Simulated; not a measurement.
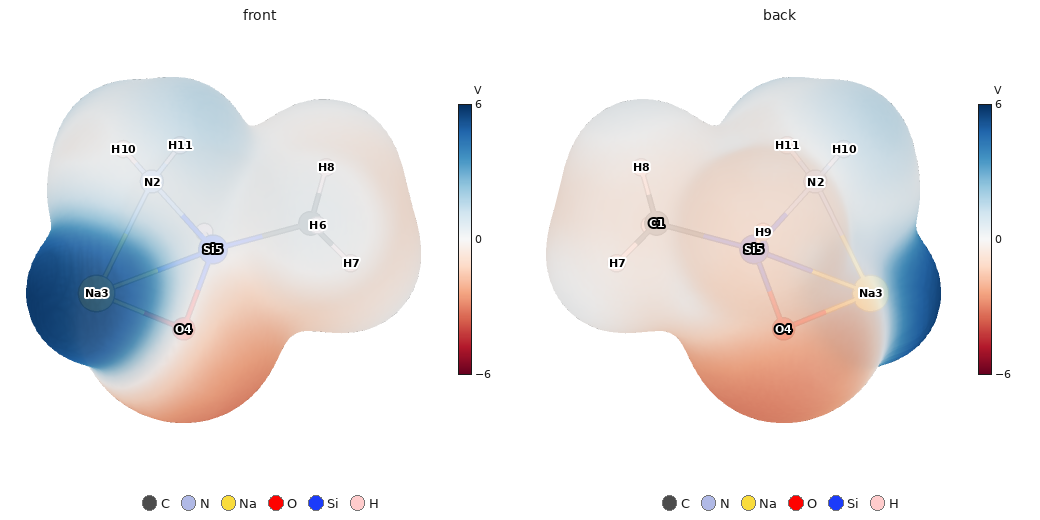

CH6NNaOSi. The electrostatic potential painted on the density surface at 0.002 e/bohr³, seen from the front and from behind; red is negative and blue positive.

Geometry: PBE0-D3(BJ)/def2-SVP.

The calculation used an electronic-structure code, isolated molecule in a Gaussian basis; Kohn-Sham density functional theory, functional PBE0.

| atom | x (Å) | y (Å) | z (Å) |
| --- | --- | --- | --- |
| C | 1.5465 | 0.7942 | 1.6664 |
| N | 2.1361 | 3.4358 | 0.4436 |
| Na | -0.0326 | 4.2039 | -0.2583 |
| O | -0.1049 | 2.1261 | -0.4094 |
| Si | 1.3773 | 1.7976 | 0.0817 |
| H | 1.0373 | 1.2922 | 2.5084 |
| H | 1.0726 | -0.1920 | 1.5390 |
| H | 2.6006 | 0.6294 | 1.9436 |
| H | 2.3021 | 1.1915 | -0.9462 |
| H | 2.9596 | 3.6214 | -0.1295 |
| H | 2.4524 | 3.5239 | 1.4098 |

**Describe the electrostatic potential map.**

The most negative region (about −2.9 V) lies over O4, the most positive (about +5.7 V) over Na3. O4 is a likely acceptor of a hydrogen bond.

**How polar is the molecule by this calculation?**

Its dipole moment is 6.59 D.

Time and hardware: the run behind this (11 atoms in its input) took 11 s (wall time) on 2 threads of Arm Neoverse V1. Launch command: `dft run input.yaml --threads 2 --pin off --max-ram 4350MiB --events-out events.jsonl --progress --plain --runs-dir runs`. The host was shared, and the program was a development build.
